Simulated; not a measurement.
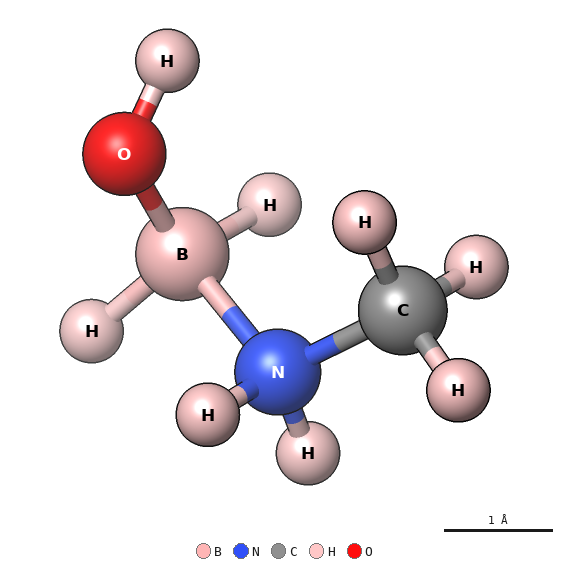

Distant atoms are faded towards the background colour. The computed structure is the end point of a PBE0-D4/def2-TZVP optimisation. Masses are those of the most abundant isotopes; constants are for the rigid equilibrium geometry.

Question: Classify the rotor and give the rotational constants (MHz).

Answer: An asymmetric top (C1): A = 13787, B = 4879, C = 4152 MHz. Ray's parameter κ is −0.85, nearer the prolate limit.

The PBE0-D4/def2-TZVP run behind this (12 atoms in its input) took 99 s on 4 threads of Intel Xeon at 2.5 GHz. The host was shared, and the program was a development build.
